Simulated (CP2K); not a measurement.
**C2H7BO (SMILES CBOC): PM6**

What is the vertical singlet–triplet gap of C2H7BO at PM6? 

Program for the calculation: CP2K 2026.2.

3 further runs of the same task are left out: 2 that didn't finish, 1 set aside as unsound or not needed.

## (1) The structure to begin with

C2H7BO has 11 atoms, charge 0, and is taken as a singlet. As SMILES, `CBOC`. Geometry: relaxed at PBE0-D4/def2-TZVP. This is one conformer, not always the lowest.

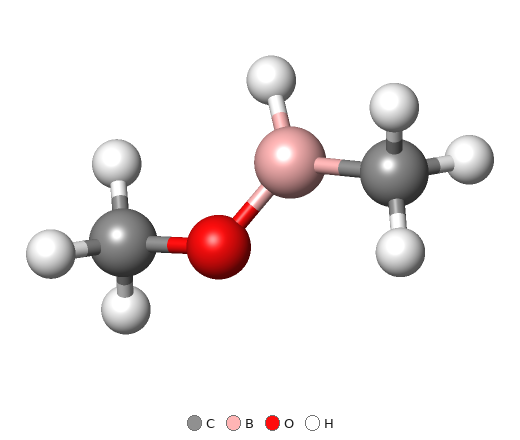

The structure, seen from a chosen angle (carbon grey, boron pink, oxygen red, hydrogen white).

## (2) The energy at PM6

Input file molecule.pdb:

```
HETATM    1 C    MOL A   1      -1.306   1.342  -0.365  1.00  0.00           C
HETATM    2 B    MOL A   1      -0.435   0.207   0.257  1.00  0.00           B
HETATM    3 O    MOL A   1       0.627  -0.267  -0.425  1.00  0.00           O
HETATM    4 C    MOL A   1       1.454  -1.290   0.084  1.00  0.00           C
HETATM    5 H    MOL A   1      -0.966   1.657  -1.353  1.00  0.00           H
HETATM    6 H    MOL A   1      -2.351   1.021  -0.438  1.00  0.00           H
HETATM    7 H    MOL A   1      -1.316   2.215   0.298  1.00  0.00           H
HETATM    8 H    MOL A   1      -0.679  -0.268   1.341  1.00  0.00           H
HETATM    9 H    MOL A   1       1.446  -2.133  -0.610  1.00  0.00           H
HETATM   10 H    MOL A   1       1.114  -1.626   1.067  1.00  0.00           H
HETATM   11 H    MOL A   1       2.477  -0.914   0.164  1.00  0.00           H
END
```

Input file molecule.inp:

```
&GLOBAL
   PROJECT molecule
   RUN_TYPE ENERGY
   PRINT_LEVEL MEDIUM
&END

&FORCE_EVAL
   METHOD QS
   &DFT
      CHARGE 0
      MULTIPLICITY 1
      &QS
         METHOD PM6
         EPS_DEFAULT 1.0E-10
         &SE
            &COULOMB
               CUTOFF [angstrom] 50
               RC_RANGE [angstrom] 0
            &END
            &EXCHANGE
               CUTOFF [angstrom] 50
               RC_RANGE [angstrom] 0
            &END
         &END
      &END
      ! isolated system
      &POISSON
         PERIODIC NONE
         POISSON_SOLVER ANALYTIC
      &END
      ! self-consistent field
      &SCF
         SCF_GUESS ATOMIC
         EPS_SCF 1.0E-06
         MAX_SCF 80
         &DIAGONALIZATION
            ALGORITHM STANDARD
         &END
         &MIXING
            METHOD DIRECT_P_MIXING
            ALPHA 0.4
         &END
      &END
      ! extra output
      &PRINT
         &MOMENTS
            PERIODIC F
            REFERENCE COM
            MAX_MOMENT 1
         &END
         &MO ON
            ENERGIES T
            OCCUPATION_NUMBERS T
            NDIGITS 6
            &EACH
               QS_SCF 0
            &END
            ADD_LAST NUMERIC
         &END
         &HIRSHFELD OFF
         &END
      &END
   &END
   ! structure
   &SUBSYS
      ! vacuum box
      &CELL
         ABC [angstrom] 20.8 20.3 18.7
         PERIODIC NONE
      &END
      &TOPOLOGY
         COORD_FILE_NAME molecule.pdb
         COORD_FILE_FORMAT PDB
         CONN_FILE_FORMAT OFF
         &CENTER_COORDINATES
         &END
      &END
   &END
&END
```

On the command line:

```bash
$ OMP_NUM_THREADS=1 cp2k.psmp -i molecule.inp > molecule.out 2>&1
```

Output:

```text
CP2K| version string:                                       CP2K version 2026.2
[...]
 GLOBAL| Method name                                                        CP2K
[...]
 GLOBAL| Run type                                                         ENERGY
[...]
                             - Atoms:                                         11
[...]
                             - Spherical basis functions:                     23
[...]
 Number of electrons:                                                         24
[...]
     1 P_Mix/Diag. 0.40E+00    0.0     0.78174858       -18.6407386912 -1.86E+01
[...]
    16 DIIS/Diag.  0.31E-06    0.0     0.00000081       -25.2883451765 -3.89E-11
  *** SCF run converged in    16 steps ***
  Core-core repulsion energy [eV]:                           1479.46997110769234
  Core Hamiltonian energy [eV]:                             -1108.24056133678710
  Two-electron integral energy [eV]:                        -2118.72055493173775
  Electronic energy [eV]:                                   -2167.60083880265574
  Total energy [eV]:                                         -688.13086769496363
  Atomic reference energy [eV]:                               684.89947599200650
  Heat of formation [kcal/mol]:                               -74.51766883366440
[...]
 SE_DIPOLE| Moment [Debye]         -0.56951855       1.04862970      -0.91639004
 SE_DIPOLE| Derivative [a.u.]       0.00000000       0.00000000       0.00000000
 ENERGY| Total FORCE_EVAL ( QS ) energy [hartree]            -25.288345176504713
[...]
```

It took 0.44 s on 1 thread of Arm Neoverse N1, shared host; peak memory 0.25 GiB.

## (3) The triplet, same level

molecule.pdb is that of step 2.

Input file mol.inp:

```
&force_eval
  method Quickstep
  &dft
    multiplicity 3
    unrestricted_kohn_sham T
    # Quickstep
    &qs
      method PM6
      eps_default 1.0E-10
      &se
        &coulomb
          cutoff [angstrom] 50
          rc_range [angstrom] 0
        &end
        &exchange
          cutoff [angstrom] 50
          rc_range [angstrom] 0
        &end
      &end
    &end
    # isolated system
    &poisson
      periodic NONE
      poisson_solver ANALYTIC
    &end
    &scf
      scf_guess ATOMIC
      eps_scf 1.0E-06
      max_scf 80
      &diagonalization
        algorithm STANDARD
      &end
      &mixing
        method DIRECT_P_MIXING
        alpha 0.4
      &end
    &end
    &print
      &moments
        periodic F
        reference COM
        max_moment 1
      &end
      &mo ON
        energies T
        occupation_numbers T
        ndigits 6
        &each
          qs_scf 0
        &end
        add_last NUMERIC
      &end
      &hirshfeld OFF
      &end
    &end
  &end
  # structure
  &subsys
    # box in angstrom
    &cell
      abc 20.8 20.3 18.7
      periodic NONE
    &end
    &topology
      coord_file_name molecule.pdb
      coord_file_format PDB
      conn_file_format OFF
      &center_coordinates
      &end
    &end
  &end
&end
&global
  project_name mol
  run_type ENERGY
  print_level MEDIUM
&end
```

On the command line:

```bash
$ OMP_NUM_THREADS=1 cp2k.psmp mol.inp > mol.out
```

Output:

```text
CP2K| version string:                                       CP2K version 2026.2
[...]
 GLOBAL| Method name                                                        CP2K
[...]
 GLOBAL| Run type                                                         ENERGY
[...]
                             - Atoms:                                         11
[...]
                             - Spherical basis functions:                     23
[...]
 Number of electrons:                                                         13
[...]
     1 P_Mix/Diag. 0.40E+00    0.0     0.40136131       -18.6407386912 -1.86E+01
[...]
    73 DIIS/Diag.  0.26E-06    0.0     0.00000031       -25.1104008010  3.86E-12
  *** SCF run converged in    73 steps ***
  Core-core repulsion energy [eV]:                           1479.46997110769234
  Core Hamiltonian energy [eV]:                             -1094.97219795615524
  Two-electron integral energy [eV]:                        -2135.57305628158701
  Electronic energy [eV]:                                   -2162.75872609694898
  Total energy [eV]:                                         -683.28875498925663
  Atomic reference energy [eV]:                               684.89947599200650
  Heat of formation [kcal/mol]:                                37.14411167067964
[...]
 SE_DIPOLE| Moment [Debye]          0.62756499       0.09040236      -1.08969753
 SE_DIPOLE| Derivative [a.u.]       0.00000000       0.00000000       0.00000000
 ENERGY| Total FORCE_EVAL ( QS ) energy [hartree]            -25.110400801046559
[...]
```

It took 0.66 s on 1 thread of Arm Neoverse N1, shared host; peak memory 0.25 GiB.

## (4) Outcome

At PM6:

| quantity | value |
| --- | --- |
| singlet: total energy | -25.28835 Eh |
| singlet: dipole moment | 1.50 D |
| singlet: HOMO energy | -10.43 eV |
| singlet: heat of formation | -74.5 kcal/mol |
| triplet: total energy | -25.11040 Eh |
| triplet: dipole moment | 1.26 D |
| triplet: HOMO energy (highest over α and β) | -6.26 eV |
| triplet: heat of formation | 37.1 kcal/mol |
| vertical energy of the triplet above the singlet | 4.842 eV |

What this shows: At this shape the triplet lies 4.84 eV (467 kJ/mol) above the singlet.
